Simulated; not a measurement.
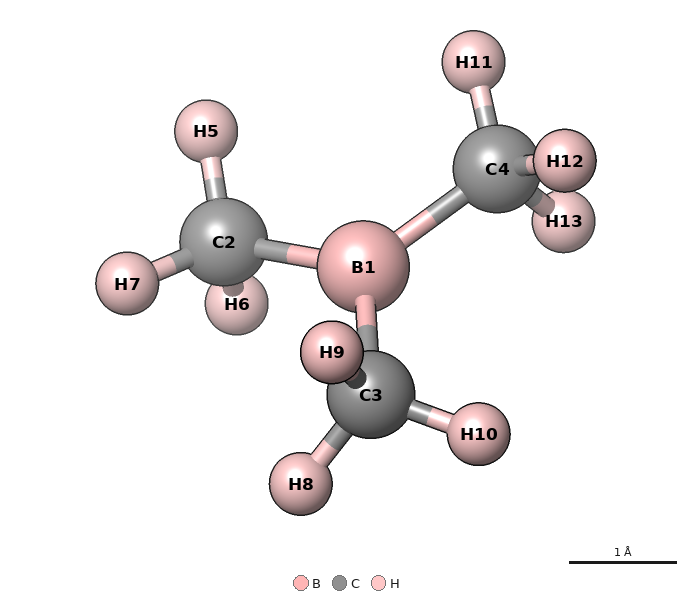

Orthographic view. Atoms fade into the background with distance from the viewer. The computed structure is the end point of a PBE0-D4/def2-TZVP optimisation.

Write a Z-matrix (Å, degrees) in the order of the atom numbers, with these reference atoms: 2 to 1; 3 to 1, 2; 4 to 1, 3, 2; 5 to 2, 1, 3; 6 to 2, 5, 1; 7 to 2, 5, 6; 8 to 3, 1, 2; 9 to 3, 8, 1; 10 to 3, 8, 9; 11 to 4, 1, 3; 12 to 4, 11, 1; 13 to 4, 11, 12.

```
B  
C    1   1.568
C    1   1.568   2   119.7
C    1   1.569   3   119.6   2  -177.8
H    2   1.093   1   114.6   3   153.0
H    2   1.101   5   106.2   1  -116.9
H    2   1.093   5   109.5   6  -113.7
H    3   1.093   1   114.2   2    26.2
H    3   1.101   8   105.9   1   116.1
H    3   1.093   8   109.6   9   114.0
H    4   1.092   1   114.8   3  -156.5
H    4   1.094  11   109.4   1  -129.0
H    4   1.101  11   106.5  12  -113.5
```

The PBE0-D4/def2-TZVP relaxation behind this (13 atoms in its input) took 18 s of wall time on one NVIDIA H100 GPU, with 4 threads of AMD EPYC 7R13. The host and GPU were shared, so the time is rough. The program was a development build.
